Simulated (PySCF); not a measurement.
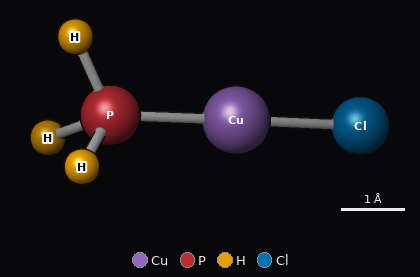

*The input geometry (ball-and-stick view, seen at a tilt). Sticks mark near contacts.*

**Excited-state calculation, with input and output: CuPH3Cl**

CuPH3Cl (Cu(PH3)Cl), SMILES [PH3]->[Cu][Cl], computed with TDA (B97M-D3(BJ))/6-31G**, RKS (PySCF 2.14.0).

The geometry was optimised with SVWN5/6-31G.

Input (input.py)
```python
# Cu(PH3)Cl
from pyscf import gto, dft, tdscf

system = gto.M(
    atom=[
    ('Cu', (-0.022682, 0.018801, -1.374921)),
    ('P', (-0.023855, 0.005554, 0.727399)),
    ('H', (-1.271285, -0.247996, 1.422086)),
    ('H', (0.384166, 1.202474, 1.437290)),
    ('H', (0.812527, -0.956553, 1.418779)),
    ('Cl', (-0.027950, 0.016263, -3.453731)),
],
    max_memory=1860,
    basis='6-31g**',
    verbose=3,
)

myscf = dft.RKS(system)
myscf.xc = 'b97m-d3bj'
myscf.max_cycle = 100
myscf.kernel()
if not myscf.converged:
    myscf = myscf.newton().run(myscf.mo_coeff, myscf.mo_occ)

e_tot = myscf.e_tot
print(f'total energy: {e_tot:.8f} hartree')

td = tdscf.TDA(myscf)
td.nstates = 8
td.kernel()
td.analyze()
roots = td.e * 27.211386
osc = td.oscillator_strength()
print('state   eV      nm      f')
for i, (w, f) in enumerate(zip(roots, osc), 1):
    print('%3d %9.4f %8.1f %9.5f' % (i, w, 1239.842 / w, f))
```

Launch command:
```bash
OMP_NUM_THREADS=1 python input.py
```

The program's output
```
converged SCF energy = -2443.33291418422
total energy: -2443.33291418 hartree
Excitation energies (eV)
[3.45051437 3.45493273 3.70060701 3.7007542  3.92460585 3.92490569
 3.94968218 4.24484477]

** Singlet excitation energies and oscillator strengths **
state   eV      nm      f
  1    3.4505    359.3   0.00000
  2    3.4549    358.9   0.00000
  3    3.7006    335.0   0.00060
  4    3.7008    335.0   0.00060
  5    3.9246    315.9   0.00043
  6    3.9249    315.9   0.00035
  7    3.9497    313.9   0.00000
  8    4.2448    292.1   0.05525
```

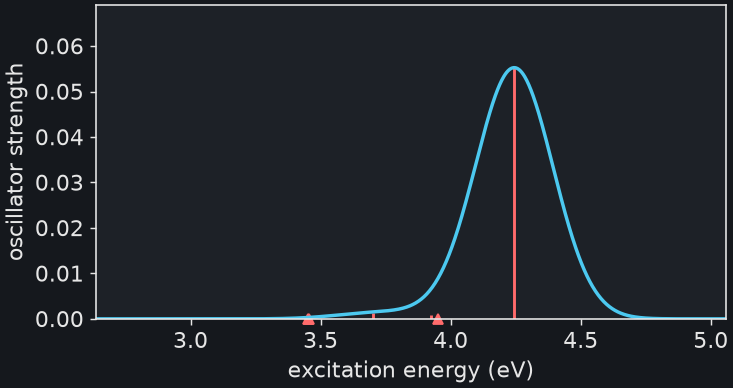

*Computed excitations as sticks (degenerate states added up, dark ones marked on the axis), with a Gaussian envelope of 0.35 eV full width at half maximum, scaled to the tallest.*

Of the 8 states the lowest lies at 3.45 eV (f = 0.000); the strongest line is at 4.24 eV, or 292 nm (f = 0.055).

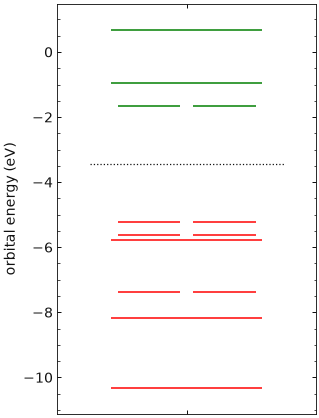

*Orbital energies near the frontier; the dotted line parts filled from empty levels, and levels within 0.02 eV of each other stand side by side.*

Highest filled −5.22 eV, lowest empty −1.67 eV, 3.55 eV apart.

Key numbers

| quantity | value |
| --- | --- |
| outcome | converged |
| total energy | −2443.332914 hartree |
| dispersion energy | −0.026427 hartree |
| basis functions | 85 |
| HOMO | −5.22 eV |
| LUMO | −1.67 eV |
| dipole moment | 6.36 D |
| lowest excitation | 3.45 eV |
| hardware | 1 thread of AMD EPYC (Zen 3), 189 GiB of memory available, shared host |
| wall time | 3 min |
| peak memory | 0.66 GiB |
